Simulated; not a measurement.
# Transmission past a defect: (4,0) BN nanotube, vacancy of one N, part 2 of 5

What does the defect do to the conductance?

DFT PBE, plane waves, PAW; relaxation of a wire's period (the session's first sound run).

So far. Step 2 (Relaxing the period): The cell's length comes to 4.267 Å with spin left out.

## (3) The perfect wire

This step: DFT PBE, plane waves, PAW; channels and complex bands of a perfect wire.

At the relaxed period the Bloch states of the perfect wire are found at each energy: those that move forward count the open channels, and those that decay describe how a disturbance dies away inside the wire itself. An energy step of 0.035 eV is under the 0.039 eV that the program asks for its thermal average at 300 K.

input.yaml reads:

```yaml
crystal:
  lattice:
    - [9.998, 0.0, 0.0]
    - [0.0, 9.998, 0.0]
    - [0.0, 0.0, 4.2670888828]
  atoms:
    - { symbol: B, position: [0.337208561, 0.499985377, 0.999065636] }
    - { symbol: B, position: [0.499985377, 0.662762193, 0.999065636] }
    - { symbol: B, position: [0.499985377, 0.337208561, 0.999065636] }
    - { symbol: B, position: [0.662762193, 0.499985377, 0.999065636] }
    - { symbol: "N", position: [0.32158318, 0.499985377, 0.334248984] }
    - { symbol: "N", position: [0.499985377, 0.678387574, 0.334248984] }
    - { symbol: "N", position: [0.499985377, 0.32158318, 0.334248984] }
    - { symbol: "N", position: [0.678387574, 0.499985377, 0.334248984] }
    - { symbol: B, position: [0.384873307, 0.615097447, 0.499103858] }
    - { symbol: B, position: [0.384873307, 0.384873307, 0.499103858] }
    - { symbol: B, position: [0.615097447, 0.615097447, 0.499103858] }
    - { symbol: B, position: [0.615097447, 0.384873307, 0.499103858] }
    - { symbol: "N", position: [0.37382429, 0.626146464, 0.834248188] }
    - { symbol: "N", position: [0.37382429, 0.37382429, 0.834248188] }
    - { symbol: "N", position: [0.626146464, 0.626146464, 0.834248188] }
    - { symbol: "N", position: [0.626146464, 0.37382429, 0.834248188] }
kpoints:
  mp_grid: { grid: [1, 1, 19] }
scf:
  occupations: { method: fermi_dirac, width: 0.05 }
hamiltonian:
  xc: pbe
output:
  transmission:
    e_range: [-1.26, 1.26]
    de: 0.035
    kmesh: [1, 1]
    reduced_basis: true
    leads: [[0, 0]]
basis:
  ecutwfc: "350 eV"
```

The run is started by

```bash
dft run input.yaml --threads 4 --pin off --max-ram 16384MiB --backend cpu --events-out ev --progress --plain --runs-dir out
```

Numbers of over 12 decimals in the logs are rounded to 6 here.

Output:

```text
Warning: basis.ecutwfc = 350 eV is below the records' recommended 420 eV, and the density's cutoff is lower with it unless basis.ecutrho_ratio is high enough to keep the records' density cutoff: compare with a run at a higher cutoff
[...]
Crystal: 16 atoms, lattice volume = 426.538 Å³
Basis set: ecut = 350 eV, 6337 PW (Γ)
Bands: 48, of which v1, the nominal top of the filled ones, is band 32 counted from 1 (31 counted from 0)
Symmetry: 8 space group operations
[...]
k-points: 10 of 19 (time reversal used)
[...]
SCF iter   1: F=—  HF=-4330.639767 eV  |F-HF|=—  |Δ(HF+E_count)|=         —  Δρ=5.59e-3  dr2=8.88e-2  ethr=1.77e-3  ⟨swp⟩=10.4  Hψ=3065  notcnv=0  defer=64
[...]
SCF iter   7: F=-4330.641298 eV  HF=-4330.641298 eV  |F-HF|=1.30e-7  |Δ(HF+E_count)|=   3.09e-7  Δρ=5.42e-6  dr2=6.15e-8  ethr=1.56e-10  ⟨swp⟩=20.1  Hψ=3168  notcnv=0
SCF 1 converged in 7 iterations: F = -4330.641298 eV  dr2 = 6.15e-8
[...]
transmission: 5 of 5 steps passed
Second SCF, for the conductance: iteration 1, dr2 6.421e-8 eV
Second SCF, for the conductance: iteration 2, dr2 1.399e-8 eV
Second SCF, for the conductance: iteration 3, dr2 3.539e-9 eV
transmission: 5 of 5 steps passed
SCF converged after 7 iterations
Free energy (F): -4330.641298 eV
[...]
Internal energy: -4330.641298 eV  (E = F + TS)
E sigma→0 (E₀):  -4330.641298 eV
Entropy (-TS):   -0.000000 eV (-0.000 meV/atom)
Fermi energy:    -1.731332 eV
[...]
--- Band table (eV; the first three rows and the last of 10) ---
  k-point 0: bands = [... 28 lower, -2.8531, -2.8414, -2.8292, -2.8292, -0.8609, 1.8750, 1.8750, 2.3627, ... 12 higher]
  k-point 1: bands = [... 28 lower, -2.8595, -2.8595, -2.8492, -2.8380, -0.8292, 1.8891, 1.8891, 2.3814, ... 12 higher]
  k-point 2: bands = [... 28 lower, -2.9454, -2.9454, -2.8381, -2.8265, -0.7376, 1.9329, 1.9329, 2.4326, ... 12 higher]
  k-point 9: bands = [... 28 lower, -4.3104, -4.3104, -2.6975, -2.6905, 0.8907, 1.2085, 3.0724, 3.0724, ... 12 higher]
--- Transmission ---
  basis      : 733 plane waves across, 5 finite elements along
  points     : 1, standing for a mesh of 1 x 1
  filling    : by a second SCF (3 iterations) under fermi_dirac of width 0.025852 eV on a mesh of 1 x 1 x 19, whose Fermi level is -1.754295 eV
  energies   : 73 from -1.260000 to 1.260000 eV about the Fermi level, 0.035000 eV apart; the leads are filled to 0.000000 eV, and channels, transmission and decay are at 0.000000 eV
  crystal 0  : N8B8, at the sites [0, 0], period 4.2671 Å: whole cells are its period
    offset         : up to 0.0000 Å between an atom of the period and one for which it stands
    filled         : 6.5 meV over the level at which it is neutral
    channels       : 0.000000e0 a spin
    conductance    : 1.0486e-1 S/m² at 300 K; may be off by some 0.0 % by where its bands' edges are placed, 13.4 % from the distance to neutral
    slowest decay  : 0.3334 /Å at (0.0000, 0.0000)
```

Wall time 11 min (4 threads of Arm Neoverse V2, shared host); peak memory 5 GiB.

Numbers from this step:

```yaml
channels_at_the_energy_nearest_the_fermi_level_one_spin: 0
conductance_of_the_lead_as_this_run_defines_it: 1.35e-15 G₀
slowest_decay_in_the_lead_at_the_energy_nearest_the_fermi_level: 0.3334 Å⁻¹
band_gap_on_the_path_through_both_edges: 1.830 eV
```

Open channels of the lead, one spin against energy, zero at the Fermi level:

```csv
energy (eV),"open channels of the lead, one spin"
-1.2600,2
-1.0150,2
-0.7350,0
-0.4900,0
-0.2450,0
0.0000,0
0.2450,0
0.4900,0
0.7350,0
1.0150,1
1.2600,1
```

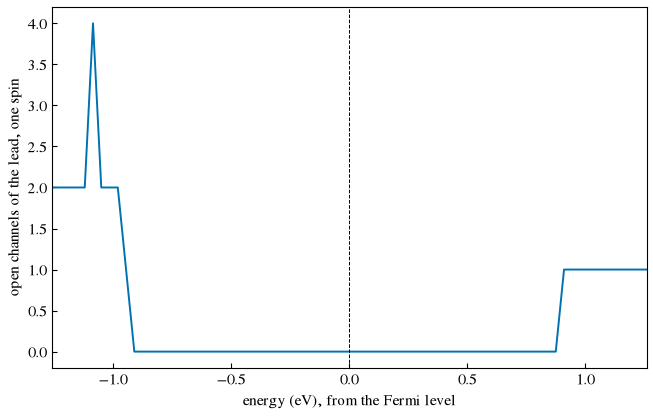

Open channels of the lead, one spin against energy.

The slowest values at each energy, most degenerate partners merged, listed up to 1.5 1/Å. Table of Im kz of the slowest decaying states by energy, zero at the Fermi level:

```csv
energy (eV),decay 1 (Å⁻¹),decay 2 (Å⁻¹),decay 3 (Å⁻¹),decay 4 (Å⁻¹)
-1.190,0.303,0.323,0.346,0.357
-1.015,0.117,0.328,0.365,0.383
-0.805,0.231,0.354,0.368,0.399
-0.595,0.299,0.366,0.377,0.433
-0.385,0.350,0.360,0.398,0.453
-0.210,0.351,0.385,0.413,0.468
0.000,0.333,0.420,0.430,0.483
0.210,0.307,0.445,0.451,0.497
0.385,0.276,0.456,0.473,0.507
0.595,0.221,0.468,0.498,0.517
0.805,0.124,0.478,0.520,0.526
1.015,0.487,0.533,0.541,0.562
1.190,0.494,0.539,0.558,0.565
```

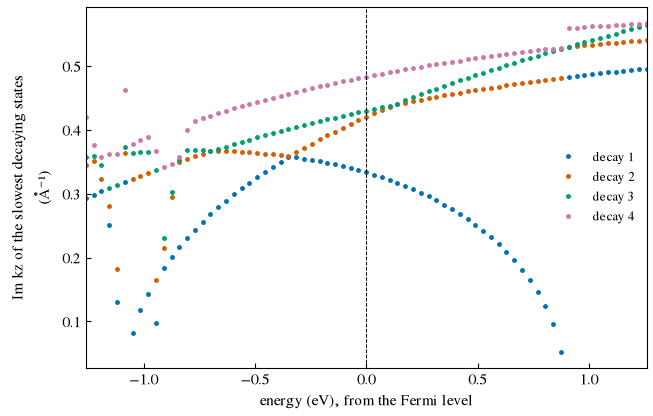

Im kz of the slowest decaying states, plotted against energy.

By hand: a barrier of this wire, of length L, would pass T ∝ exp(−2κL) at this energy; with κ = 0.333 Å⁻¹ one decade takes ln 10 / (2κ) = 3.45 Å.

At the computed energy nearest the Fermi level there are 0 channels a spin, and the thermal average gives 1.4e-15 G₀; the gap is 1.83 eV.

(Continued in part 3 of 5.)

[Logs are printed without paths, hosts, clocks, repeated set-up lines and the standing remarks that a program may print on its own settings, such as how far it seeks lower states.]

[Hosts, paths, dates, database ids (printed as entryN), source tags and the programs' standing remarks are cut or masked in the printed files.]
